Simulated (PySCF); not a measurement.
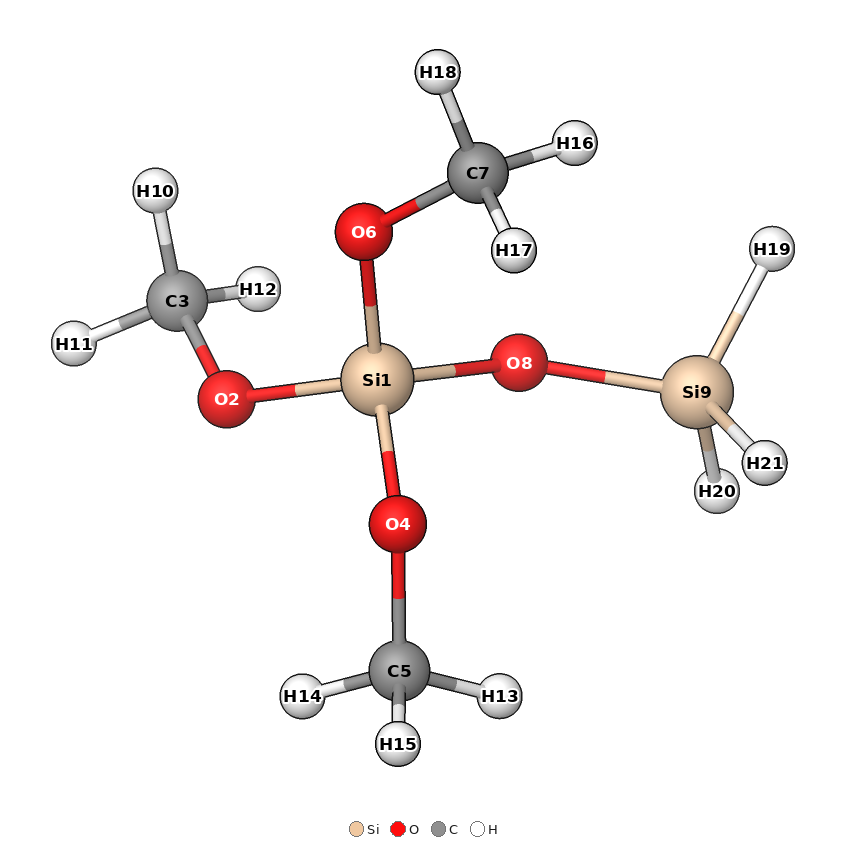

Computed geometry: PBE0-D3(BJ)/def2-SVP optimisation. No frequency run is at hand to confirm it as a minimum. Method: B3LYP/pcJ-1 indirect spin-spin coupling, non-relativistic, gas phase (PySCF 2.14.0). Isotopes: 13C, 1H, 17O, 29Si.

Give the spin–spin coupling constants of these pairs, with the number of bonds between them: Si1/O8, O8/Si9, Si9/H20, Si1/C7, Si1/C5, Si1/H12, Si1/H18, Si1/H20, Si1/H14, Si1/H11.

| pair | bonds apart | J (Hz) |
| --- | --- | --- |
| Si1, O8 | 1 | −1.1 |
| O8, Si9 | 1 | −20.4 |
| Si9, H20 | 1 | −242.5 |
| Si1, C7 | 2 | 1.7 |
| Si1, C5 | 2 | 1.9 |
| Si1, H12 | 3 | −0.6 |
| Si1, H18 | 3 | −15.7 |
| Si1, H20 | 3 | −2.6 |
| Si1, H14 | 3 | −1.5 |
| Si1, H11 | 3 | −15.3 |

Time and hardware: the B3LYP/pcJ-1 indirect spin-spin coupling run behind this (21 atoms in its input) took 1.7 min of wall time on 2 threads of Intel Xeon Platinum 8375C, with a peak memory of 2.2 GiB. The host was shared with other jobs.
